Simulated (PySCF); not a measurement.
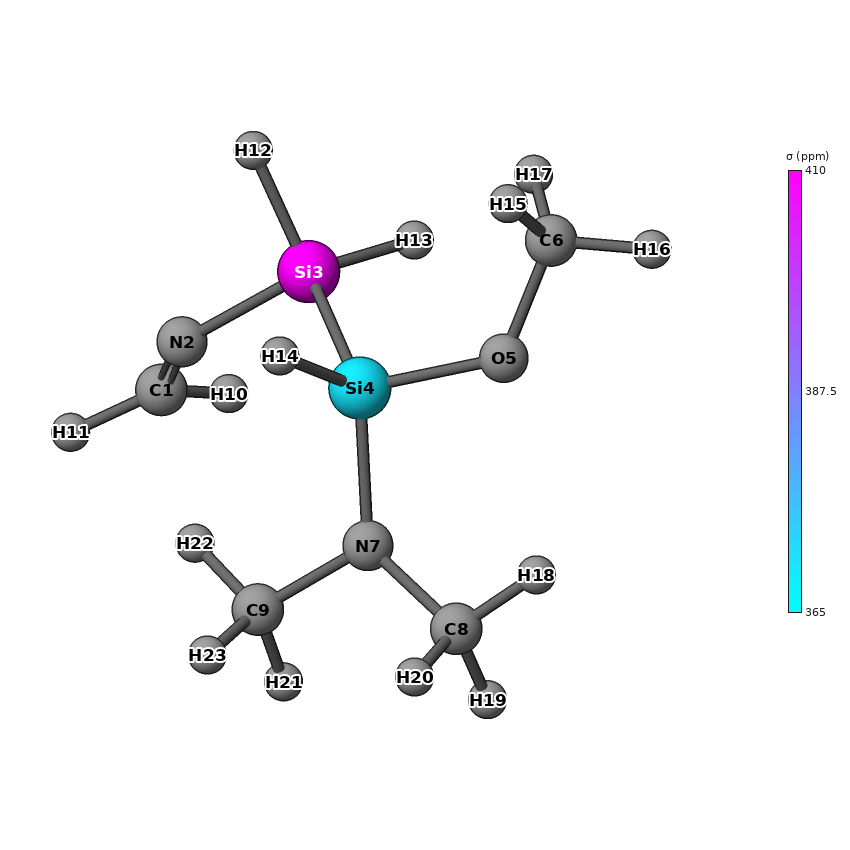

Atoms are coloured by their isotropic NMR shieldings (Si only, the others grey). The geometry was computed by an optimisation with GFN2-xTB. No frequency run is at hand to confirm it as a minimum. Level of theory: GIAO PBE0/pcSseg-1 NMR shielding, non-relativistic, gas phase (PySCF 2.14.0).

Give the isotropic NMR shieldings of the Si atoms atom by atom.

| atom | σ (ppm) |
| --- | --- |
| Si3 | 409.9 |
| Si4 | 369.4 |

The geometry is semi-empirical. Around Si such bond lengths and angles can be off by a tenth of an ångström or more and by several degrees, and values that hang on the shape move with them.

Timing: the PBE0/pcSseg-1 NMR shielding run behind this (23 atoms in its input) took 52 s on one thread of Arm Neoverse V2, with a peak memory of 1.1 GiB. The host was shared with other jobs, which can slow a run.
